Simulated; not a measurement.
```xyz
6
Lattice="4.2224 0.0000 0.0000 0.0000 4.2224 0.0000 0.0000 0.0000 7.0125" Properties=species:S:1:pos:R:3 pbc="T T T"
Mg    0.0000    0.0000    0.0000
Mg    2.1112    2.1112    0.0000
Mg    2.1112    0.0000    2.5025
Mg    0.0000    2.1112    4.5099
Ge    2.1112    0.0000    5.2086
Ge    0.0000    2.1112    1.8038
```

Space group P4/nmm; a generated structure, not necessarily the stable one.

Theory: DFT PBE, scalar-relativistic, plane waves, PAW.

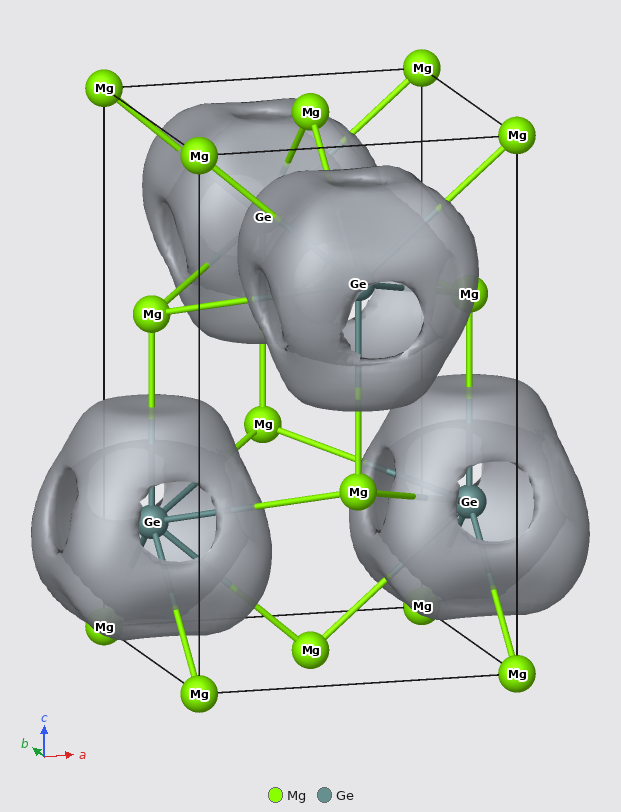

Mg₂Ge. Isosurface of the electron localisation function at 0.6 (grey), seen slightly off an axis. Core shells and regions of very low density are left out. Sticks mark near contacts.

Core electrons are frozen (PAW), and the valence fields are smoothed inside the atomic spheres.

### Describe the localisation domains.

At this value the surface marks out two regions wrapped around Ge (the valence shell of each), counted in one cell of 6 atoms. Any copies at cell faces, edges or corners count once. Along the contacts the grid gives the following. Mg–Ge (2.71 Å): the ELF peaks at about 0.80 in the valence shell of Ge, 1.3 Å from its nucleus, and is about 0.80 at the midpoint. Mg–Ge (2.78 Å): the ELF peaks at about 0.65 in the valence shell of Ge, 1.3 Å from its nucleus, and is about 0.65 at the midpoint.

### Does the calculation make it a metal, or give it a gap?

It is gapless in this calculation (a metal or semimetal).

### Which way does charge flow, and how much by Bader's partition?

Electrons move from Mg towards Ge. Bader charges: Mg +1.42 and Ge −2.83 e.

Timing: the PBE single point behind this (6 atoms in its input) took 5.1 min on one thread of Intel Xeon at 2.5 GHz (Skylake/Cascade Lake), with a peak memory of 0.72 GiB. Launch command: `dft run input.yaml --threads 1 --pin off --max-ram 2560MiB --backend cpu --events-out ev --progress --plain --runs-dir out`. The host was shared, so the time is rough. The program was a development build.
